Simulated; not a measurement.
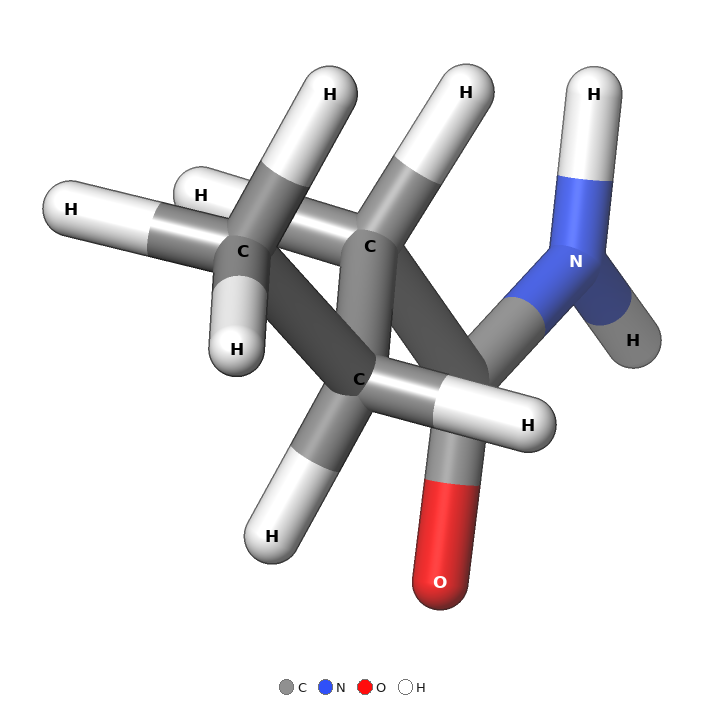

The picture shows the input geometry.

Input:

```yaml
crystal:
  periodic: [false, false, false]
  atoms:
    - {symbol: C, position_ang: [-1.693354, -1.442890, -0.412036]}
    - {symbol: C, position_ang: [-0.238459, -1.043529, -0.245390]}
    - {symbol: C, position_ang: [-0.071388, 0.444471, 0.004573]}
    - {symbol: C, position_ang: [1.381596, 0.872082, 0.035368]}
    - {symbol: N, position_ang: [1.652452, 1.937266, 0.831883]}
    - {symbol: O, position_ang: [2.242531, 0.321782, -0.617791]}
    - {symbol: H, position_ang: [-2.150379, -0.924977, -1.260273]}
    - {symbol: H, position_ang: [-2.281381, -1.198987, 0.477700]}
    - {symbol: H, position_ang: [-1.791340, -2.516183, -0.588191]}
    - {symbol: H, position_ang: [0.339314, -1.310075, -1.132935]}
    - {symbol: H, position_ang: [0.210389, -1.599090, 0.584165]}
    - {symbol: H, position_ang: [-0.578306, 0.742878, 0.928629]}
    - {symbol: H, position_ang: [-0.548536, 1.011009, -0.805173]}
    - {symbol: H, position_ang: [0.938144, 2.403387, 1.358624]}
    - {symbol: H, position_ang: [2.588726, 2.302855, 0.840834]}
basis:
  gaussian: {orbitals: "6-31G*"}
hamiltonian: {xc: {name: revPBE}}
md: {timestep: 2 fs, n_steps: 20, ensemble: nvt_nose_hoover, temperature: 500, initial_velocities: maxwell_boltzmann, seed: 792}
```

It was started with:

```sh
dft run in.yaml --threads 2 --pin off --events-out ev --progress --plain --max-ram 32768MiB --backend cpu
```

What the program printed (its end):

```
mean field -7829.44475905 eV, -287.7267879070 hartree, gradient 1.9e-5 eV, S^2 0.000000; 1 other end points of the search recorded, 0 dependent functions left out
the calculation of the forces begins
reference -7829.44478958 eV, -287.7267890288 hartree; 24, 24 occupied and 84, 84 virtual orbitals, 1379 factors
md step    20: t =    40.00 fs  T =   263.5 K  F+E_penalty+E_count = -7829.44475905 eV  E_kin = 0.442718 eV  conserved = -7829.03169137 eV  (52 SCF iters)
Total energy: -7829.44478958 eV, -287.7267890288 hartree
Atom 0 at    -1.785274    -1.562165    -0.297376 Å, force    -0.687843     0.671354     1.237791 eV/Å
Atom 1 at    -0.367707    -1.034827    -0.463337 Å, force     0.993112     1.271121     4.581828 eV/Å
Atom 2 at    -0.041884     0.478423    -0.033847 Å, force    -1.275082    -0.309828     0.094858 eV/Å
Atom 3 at     1.456776     0.865116     0.071982 Å, force    -2.493048     1.546773     1.168119 eV/Å
Atom 4 at     1.652823     2.074465     0.776435 Å, force     1.017342    -0.350772    -0.016586 eV/Å
Atom 5 at     2.346293     0.284012    -0.487299 Å, force     1.920065    -1.205678    -0.977388 eV/Å
Atom 6 at    -2.594609    -0.831169    -0.660501 Å, force     0.818458    -0.742815     0.814808 eV/Å
Atom 7 at    -1.940557    -1.984125     0.756656 Å, force    -0.321717     0.932229    -0.987540 eV/Å
Atom 8 at    -1.855547    -2.417941    -0.935368 Å, force    -0.276086    -1.035062    -0.760013 eV/Å
Atom 9 at    -0.099564    -1.129449    -1.427790 Å, force     1.234373    -0.244040    -3.994471 eV/Å
Atom 10 at     0.382546    -1.663099     0.115050 Å, force    -0.763764     0.221172    -0.430796 eV/Å
Atom 11 at    -0.578135     0.785866     0.920949 Å, force     0.354902    -0.450916    -0.677329 eV/Å
Atom 12 at    -0.484508     1.131896    -0.826775 Å, force     0.149225    -0.040994     0.270800 eV/Å
Atom 13 at     0.969202     2.441939     1.452483 Å, force     0.353699    -0.300291    -0.292421 eV/Å
Atom 14 at     2.663727     2.265888     0.960261 Å, force    -1.023635     0.037746    -0.031662 eV/Å
Dipole moment:    -0.350505     0.291760     0.394164 e Å
```

The calculation finished and met its thresholds.

Cost: the run behind this (15 atoms in its input) took 35 s (wall time) on 2 threads of AMD EPYC 7R13. The host was shared with other jobs. The program was a development build.
